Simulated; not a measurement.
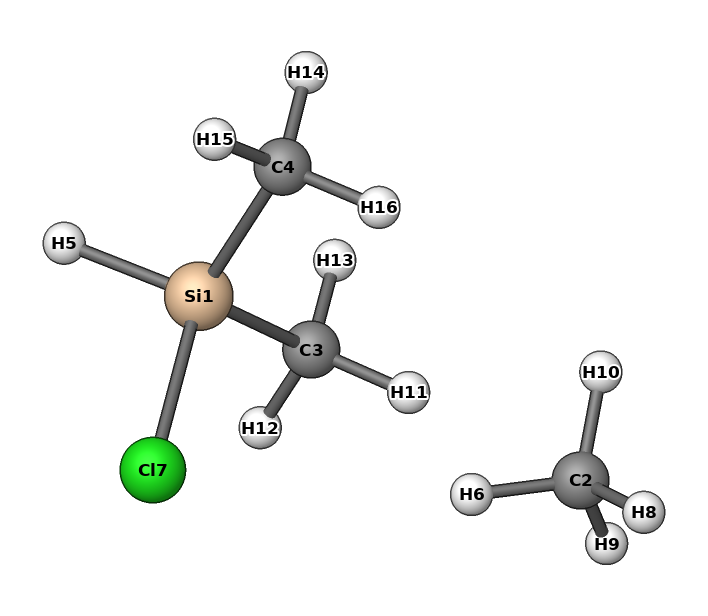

The questions are on Mulliken charges. The geometry was computed by an optimisation with PBE0-D4/def2-TZVP. Level of theory: RKS PBE0-D4/def2-TZVP.

Which atom carries the highest charge (most positive or least negative)?

Si1 (0.40 e).

And the lowest?

C2 (−0.55 e).

Give the Mulliken charges atom by atom.

```csv
atom,value (e)
Si1,0.40
C2,−0.55
C3,−0.48
C4,−0.47
H5,−0.03
H6,0.15
Cl7,−0.28
H8,0.14
H9,0.13
H10,0.13
H11,0.15
H12,0.15
H13,0.13
H14,0.14
H15,0.15
H16,0.14
```

Mulliken values depend strongly on the basis set and can even reverse the polarity of a bond.

The PBE0-D4/def2-TZVP run behind this (16 atoms in its input) needed 3.5 min on 8 threads of Intel Xeon at 2.5 GHz. The host was shared, and the program was a development build.
